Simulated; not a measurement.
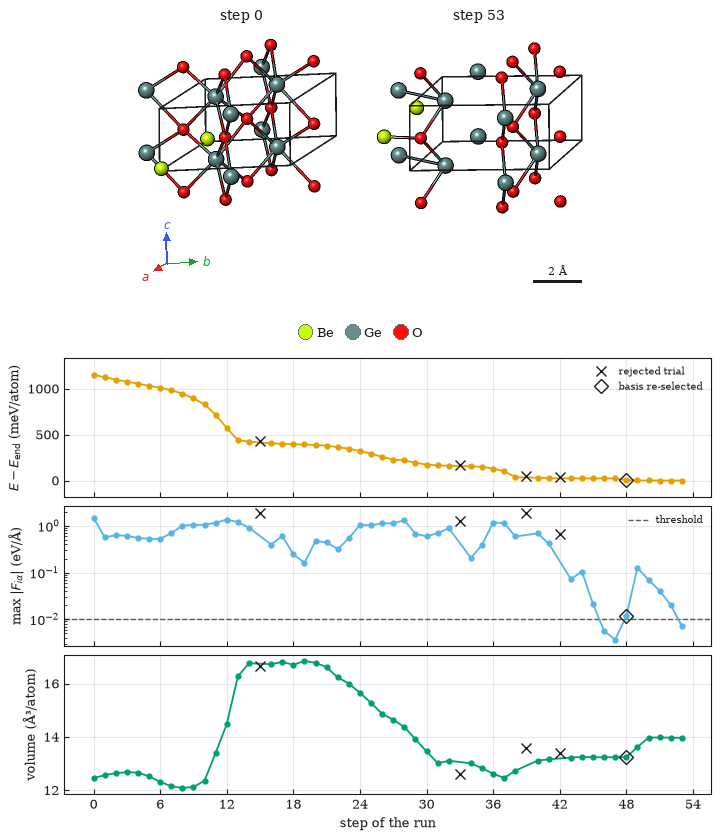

First and last geometry of a relaxation of solid BeGe2O3 (built on the YB2Ru3-191 type type), with the history of the run. Style: ball-and-stick. Shown: the cell of the calculation, slightly off an axis.

Case: shaken.

Theory: DFT, PBEsol, plane waves, PAW.

The input:
```yaml
crystal:
  lattice:
    - [5.5807243499, -0.0312723298, 0.0526522639]
    - [-2.817444807, 4.8796452677, -0.0171846803]
    - [0.0258131944, 0.0051749867, 2.7522294098]
  atoms:
    - { symbol: Be, position: [0.0012274343, 0.0144431759, 0.0404116683] }
    - { symbol: Ge, position: [0.3382137547, 0.6680913356, 0.0114000667] }
    - { symbol: Ge, position: [0.6594076885, 0.3124370261, 0.0027641815] }
    - { symbol: O, position: [0.5103072884, 0.011460269, 0.4319625836] }
    - { symbol: O, position: [0.0081762965, 0.5064570878, 0.5017697705] }
    - { symbol: O, position: [0.4950620079, 0.4934213374, 0.5528797517] }
kpoints:
  mp_grid: { grid: [6, 6, 6] }
hamiltonian:
  xc: pbesol
scf:
  occupations: { method: fermi_dirac, width: 0.05 }
relax:
  f_tol: 0.01
  cell: {}
  max_steps: 120
output:
  write_density: true
  write_potential: true
  elf: true
  volumetric_format: npy
```

Command:
```bash
dft run input.yaml --threads 2 --pin off --max-ram 2211MiB --backend cpu --events-out ev --progress --plain --runs-dir out
```

Question: Did the run converge, and what did it change?

Answer: The run was cut off at its time limit before the relaxation converged, so the last structure is only a point on the way. Be1 moves most relative to the cell: 1.96 Å along [−2 −2 3]. Largest moves by element: Be 1.96 Å, O 1.57 Å, Ge 0.84 Å. The volume changes by +12.2 %, with a 5.581 → 5.198 Å (−6.9 %), b 5.635 → 5.927 Å (+5.2 %), c 2.752 → 2.847 Å (+3.5 %), α 90.4° → 90.1°, β 88.9° → 89.7°, γ 120.3° → 107.2°. Among the contacts that change: Be1–O6 3.180 → 1.555 Å, Be1–O5 3.157 → 1.547 Å, Be1–O4 2.917 → 1.573 Å, Ge3–O6 2.102 → 3.369 Å. New bonds form, among them: Be1–O4 (2.92 → 1.57 Å), Be1–O5 (3.16 → 1.55 Å), Be1–O6 (3.18 → 1.55 Å). Bonds break, among them: Ge2–O4 (2.04 → 3.11 Å), Ge3–O5 (2.16 → 3.26 Å), Ge3–O5 (2.19 → 3.28 Å), Ge3–O6 (2.10 → 3.37 Å). Among the angles between lasting bonds that change: O5–Ge2–O5 81.7° → 92.1°, Ge2–O5–Ge2 81.7° → 92.1°, O6–Ge2–O6 80.7° → 90.8°. The space group stays P1 (No. 1). Over 48 accepted moves (53 points after the start) the energy falls by 1153 meV per atom. The largest force component goes from 1.5 to 0.0072 eV/Å. The pressure goes from 1.86 to 0.01 GPa. The line search rejected the trial steps at points 15, 33, 39, 42 of the run. At 1 point the geometry stayed and the basis and grid were re-selected for the new cell (energy shift of 17.0 meV per atom at most each time).

```json
{"step": "0", "E − E(0), meV/atom": "0.00", "largest force component, eV/Å": "1.4811", "pressure, GPa": "1.86", "volume, Å³/atom": "12.450", "note": ""}
{"step": "1", "E − E(0), meV/atom": "-28.15", "largest force component, eV/Å": "0.5706", "pressure, GPa": "0.39", "volume, Å³/atom": "12.568", "note": ""}
{"step": "2", "E − E(0), meV/atom": "-52.93", "largest force component, eV/Å": "0.6311", "pressure, GPa": "-0.68", "volume, Å³/atom": "12.637", "note": ""}
{"step": "3", "E − E(0), meV/atom": "-76.10", "largest force component, eV/Å": "0.6123", "pressure, GPa": "-1.48", "volume, Å³/atom": "12.677", "note": ""}
{"step": "4", "E − E(0), meV/atom": "-98.09", "largest force component, eV/Å": "0.5522", "pressure, GPa": "-1.91", "volume, Å³/atom": "12.659", "note": ""}
{"step": "5", "E − E(0), meV/atom": "-122.01", "largest force component, eV/Å": "0.5277", "pressure, GPa": "-1.58", "volume, Å³/atom": "12.518", "note": ""}
{"step": "6", "E − E(0), meV/atom": "-142.62", "largest force component, eV/Å": "0.5259", "pressure, GPa": "-0.50", "volume, Å³/atom": "12.311", "note": ""}
{"step": "7", "E − E(0), meV/atom": "-168.72", "largest force component, eV/Å": "0.6989", "pressure, GPa": "1.20", "volume, Å³/atom": "12.148", "note": ""}
{"step": "8", "E − E(0), meV/atom": "-206.40", "largest force component, eV/Å": "1.0162", "pressure, GPa": "3.42", "volume, Å³/atom": "12.083", "note": ""}
{"step": "9", "E − E(0), meV/atom": "-257.81", "largest force component, eV/Å": "1.0546", "pressure, GPa": "6.51", "volume, Å³/atom": "12.121", "note": ""}
{"step": "10", "E − E(0), meV/atom": "-324.38", "largest force component, eV/Å": "1.0517", "pressure, GPa": "9.47", "volume, Å³/atom": "12.358", "note": ""}
{"step": "12", "E − E(0), meV/atom": "-580.26", "largest force component, eV/Å": "1.3635", "pressure, GPa": "7.93", "volume, Å³/atom": "14.480", "note": ""}
{"step": "15", "E − E(0), meV/atom": "-726.08", "largest force component, eV/Å": "1.9317", "pressure, GPa": "-0.13", "volume, Å³/atom": "16.652", "note": "rejected"}
{"step": "17", "E − E(0), meV/atom": "-751.95", "largest force component, eV/Å": "0.6060", "pressure, GPa": "-0.58", "volume, Å³/atom": "16.809", "note": ""}
{"step": "19", "E − E(0), meV/atom": "-760.63", "largest force component, eV/Å": "0.1613", "pressure, GPa": "-0.67", "volume, Å³/atom": "16.847", "note": ""}
{"step": "21", "E − E(0), meV/atom": "-772.74", "largest force component, eV/Å": "0.4428", "pressure, GPa": "-1.52", "volume, Å³/atom": "16.613", "note": ""}
{"step": "24", "E − E(0), meV/atom": "-832.82", "largest force component, eV/Å": "1.0530", "pressure, GPa": "-0.95", "volume, Å³/atom": "15.654", "note": ""}
{"step": "26", "E − E(0), meV/atom": "-895.96", "largest force component, eV/Å": "1.1328", "pressure, GPa": "0.36", "volume, Å³/atom": "14.865", "note": ""}
{"step": "28", "E − E(0), meV/atom": "-933.61", "largest force component, eV/Å": "1.3261", "pressure, GPa": "-0.97", "volume, Å³/atom": "14.369", "note": ""}
{"step": "30", "E − E(0), meV/atom": "-978.68", "largest force component, eV/Å": "0.6011", "pressure, GPa": "0.33", "volume, Å³/atom": "13.454", "note": ""}
{"step": "33", "E − E(0), meV/atom": "-987.97", "largest force component, eV/Å": "1.2552", "pressure, GPa": "1.78", "volume, Å³/atom": "12.603", "note": "rejected"}
{"step": "35", "E − E(0), meV/atom": "-1003.04", "largest force component, eV/Å": "0.3912", "pressure, GPa": "1.10", "volume, Å³/atom": "12.826", "note": ""}
{"step": "37", "E − E(0), meV/atom": "-1052.81", "largest force component, eV/Å": "1.1473", "pressure, GPa": "4.94", "volume, Å³/atom": "12.460", "note": ""}
{"step": "39", "E − E(0), meV/atom": "-1106.51", "largest force component, eV/Å": "1.8711", "pressure, GPa": "-2.55", "volume, Å³/atom": "13.594", "note": "rejected"}
{"step": "42", "E − E(0), meV/atom": "-1113.68", "largest force component, eV/Å": "0.6629", "pressure, GPa": "-0.94", "volume, Å³/atom": "13.391", "note": "rejected"}
{"step": "44", "E − E(0), meV/atom": "-1130.30", "largest force component, eV/Å": "0.1044", "pressure, GPa": "-0.08", "volume, Å³/atom": "13.247", "note": ""}
{"step": "46", "E − E(0), meV/atom": "-1130.52", "largest force component, eV/Å": "0.0056", "pressure, GPa": "0.02", "volume, Å³/atom": "13.232", "note": ""}
{"step": "48", "E − E(0), meV/atom": "-1147.49", "largest force component, eV/Å": "0.0118", "pressure, GPa": "1.57", "volume, Å³/atom": "13.238", "note": "same geometry, new basis"}
{"step": "51", "E − E(0), meV/atom": "-1152.90", "largest force component, eV/Å": "0.0410", "pressure, GPa": "-0.06", "volume, Å³/atom": "13.978", "note": ""}
{"step": "53", "E − E(0), meV/atom": "-1152.99", "largest force component, eV/Å": "0.0072", "pressure, GPa": "0.01", "volume, Å³/atom": "13.965", "note": ""}
```
